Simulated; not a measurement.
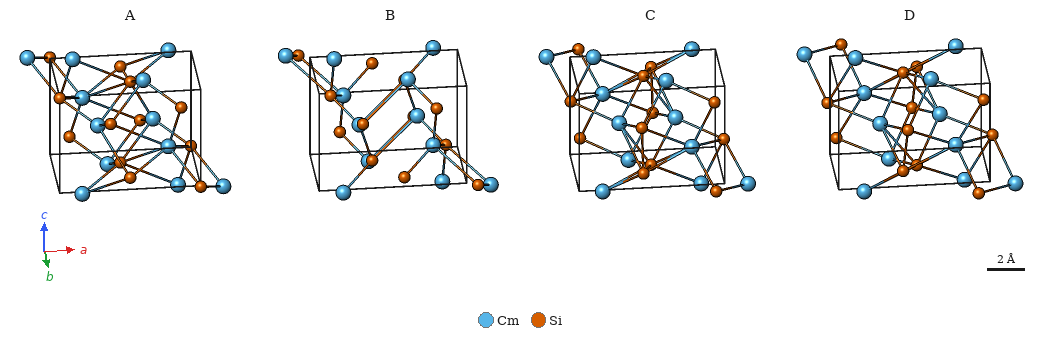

4 geometries from one relaxation of a crystal of CmSi (built on the FeB type) (coarse preliminary run), in shuffled order. A ball-and-stick model of the cell of the calculation, seen from a free direction.

The calculation used DFT PBE, scalar-relativistic, plane waves, PAW. Settings: plane-wave cutoff 420 eV; k-point mesh 4 × 4 × 4; occupations gaussian; smearing width 0.05 eV; collinear spin; cell relaxed at fixed volume; force threshold 0.04 eV/Å; at most 40 steps.

Put them in the order of the run, from the start to the converged end.

Answer. B, A, C, D. They are steps 0, 3, 6, 10, at +12.594 eV per cell of the calculation, +4.464 eV per cell of the calculation, +0.739 eV per cell of the calculation relative to the last. Over 9 accepted moves (10 points after the start) the energy falls by 12.594 eV per cell of the calculation. The largest force component goes from 3.8 to 0.026 eV/Å. The pressure goes from 17.34 to −8.08 GPa. At 1 point the geometry stayed and the basis and grid were re-selected for the new cell (energy shift of 0.2 meV per cell of the calculation at most each time). The largest moves relative to the cell, 1.36 Å, are those of Si atoms. Largest moves by element: Si 1.36 Å, Cm 0.03 Å. The drawn cell changes at constant volume: a 8.074 → 8.280 Å (+2.6 %), b 4.329 → 4.169 Å (−3.7 %), c 5.955 → 6.029 Å (+1.2 %). Among the contacts that change: Si–Si 3.726 → 2.562 Å, Cm–Si 4.212 → 3.159 Å, Cm–Si 4.170 → 3.231 Å, Cm–Si 2.449 → 3.221 Å. New bonds form, among them: Cm–Si (4.17 → 3.23 Å), Cm–Si (4.21 → 3.16 Å). Bond angles that change, for instance: Si–Cm–Si 122.5° → 82.7°, Cm–Si–Cm 122.5° → 82.7°, Cm–Si–Cm 103.1° → 73.9°. The space group stays Pnma (No. 62). The run may lie on a higher electronic state than the lowest, so the end point isn't shown to be the ground-state structure.

Cost: the PBE fixed-volume relaxation behind this (8 atoms in its input) took 3 min of wall time on 4 threads of Arm Neoverse V2, with a peak memory of 1 GiB. Launch command: `dft run input.yaml --threads 4 --pin off --max-ram 8192MiB --backend cpu --events-out ev --progress --plain --runs-dir out`. The host was shared, and the program was a development build.
